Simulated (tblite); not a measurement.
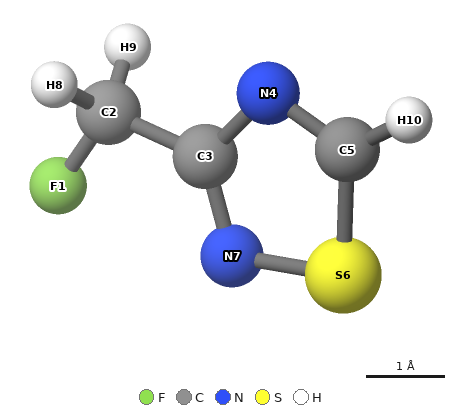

C3H3FN2S, before the relaxation. Style: ball-and-stick. Shown from a free direction.

Level of theory: tblite, GFN2-xTB geometry optimisation, dihedral held, gas phase.

```xyz
10

F    -2.3268   -0.9740   -0.4733
C    -1.6162   -0.0136    0.1738
C    -0.1422   -0.1630   -0.0817
N     0.7577    0.7338    0.4901
C     1.9649    0.3959    0.1020
S     1.9618   -0.9673   -0.9434
N     0.3090   -1.1425   -0.8695
H    -1.8231   -0.1067    1.2562
H    -1.9639    0.9561   -0.1526
H     2.8580    0.9268    0.3894
```

What does the optimiser find from here?

Over 18 geometry steps the energy falls by 0.140 eV. H10 moves most after the best rigid fit: 0.056 Å. By element the largest moves are H 0.056 Å, N 0.052 Å, F 0.036 Å, C 0.035 Å, S 0.013 Å. Among the contacts that change: C3–N4 1.393 → 1.355 Å, S6–N7 1.664 → 1.626 Å, C3–N7 1.336 → 1.304 Å, N4–C5 1.312 → 1.290 Å. Bond angles that change, for instance: C3–N7–S6 106.5° → 110.0°, C2–C3–N7 120.3° → 123.5°, C5–S6–N7 93.3° → 90.8°.

Step by step:

| step | E − E(0), eV |
| --- | --- |
| 0 | 0.0000 |
| 1 | -0.1095 |
| 2 | -0.1275 |
| 3 | -0.1314 |
| 4 | -0.1342 |
| 5 | -0.1352 |
| 6 | -0.1358 |
| 7 | -0.1364 |
| 8 | -0.1371 |
| 9 | -0.1377 |
| 10 | -0.1380 |
| 11 | -0.1382 |
| 12 | -0.1386 |
| 13 | -0.1389 |
| 14 | -0.1392 |
| 15 | -0.1394 |
| 16 | -0.1394 |
| 17 | -0.1395 |
| 18 | -0.1395 |

Final geometry:

```xyz
10

F    -2.3490   -0.9600   -0.4489
C    -1.5960   -0.0159    0.1808
C    -0.1394   -0.1741   -0.1000
N     0.7295    0.6992    0.4634
C     1.9299    0.3961    0.1011
S     1.9664   -0.9793   -0.9449
N     0.3476   -1.1115   -0.8644
H    -1.7787   -0.1050    1.2586
H    -1.9366    0.9679   -0.1647
H     2.8055    0.9281    0.4100
```

The end point in the same view:

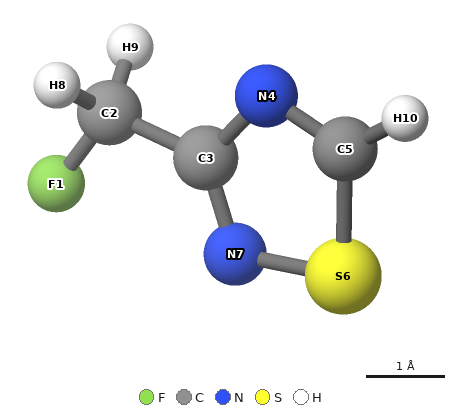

Timing: the GFN2-xTB geometry optimisation behind this (10 atoms in its input) needed 0.1 s of wall time on one thread of Intel Xeon 6975P-C, with a peak memory of 0.18 GiB. The host was shared, so the time is rough.
